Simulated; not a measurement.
# Band gap in an electric field: 1T-SrBr₂ bilayer, AA

Runs of 1T-SrBr₂ bilayer, AA, by PBEsol; each point is a run of its own.

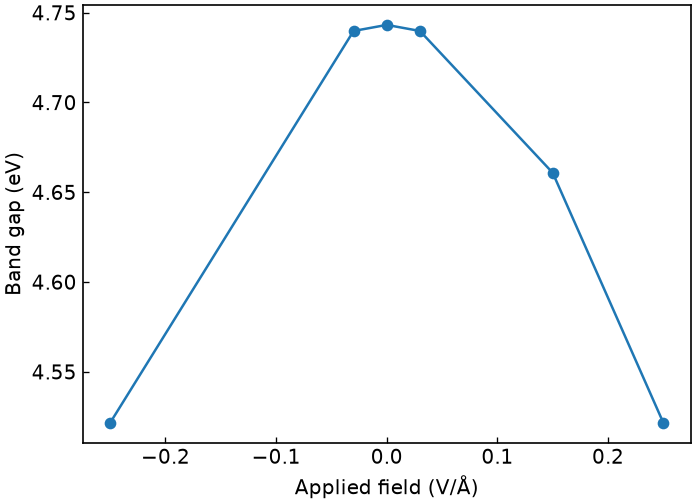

Without a field the gap is 4.74 eV; at -0.25 V/Å it is 4.52 eV.

| Applied field (V/Å) | Band gap (eV) |
| --- | --- |
| −0.25 | 4.52 |
| −0.03 | 4.74 |
| 0 | 4.74 |
| 0.03 | 4.74 |
| 0.15 | 4.66 |
| 0.25 | 4.52 |

Unless a measurement is named, the values are calculated.

Measured cost of this study's runs, whether or not they are used above (PBEsol-D3(BJ), SrBr2, 6 atoms, k-mesh 12×12×1, cutoff 420 eV), all on 4 threads of AMD EPYC 7R13 (Zen 3), shared host:

| run | runs | wall time |
| --- | --- | --- |
| SCF, bands and DOS | 2 | 22 to 24 s each |
| SCF and bands | 4 | 15 to 16 s each |
